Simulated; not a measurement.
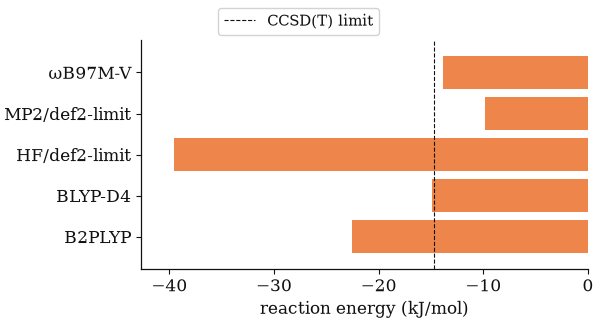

Electronic reaction energy of C₂H₇ClOSi (CO[SiH](C)Cl) + H₂ ([H][H]) → CH₅ClOSi (CO[SiH2]Cl) + CH₄ (C) (SMILES in brackets) at several levels (functionals in def2-TZVPP unless a basis is named), isolated molecules at PBE0-D4 triple-zeta geometries, minima by their frequencies, no zero-point or thermal terms. The line is frozen-core CCSD(T) at the basis limit (MP2 extrapolated from triple and quadruple zeta, plus CCSD(T) less MP2 in a smaller set). B2PLYP holds a correlation term that converges slowly with the basis, so part of the distance to the limit is basis error. No dispersion term is added to B2PLYP.

Which level comes closest to the line (CCSD(T) limit), and which misses most?

Answer. Closest BLYP-D4 (−14.9 kJ/mol), against −14.7 kJ/mol; farthest HF/def2-limit (−39.6 kJ/mol).

What range do the values span, the line included?

Answer. From −39.6 kJ/mol (HF/def2-limit) to −9.8 kJ/mol (MP2/def2-limit).

Note: one conformer of each flexible molecule.
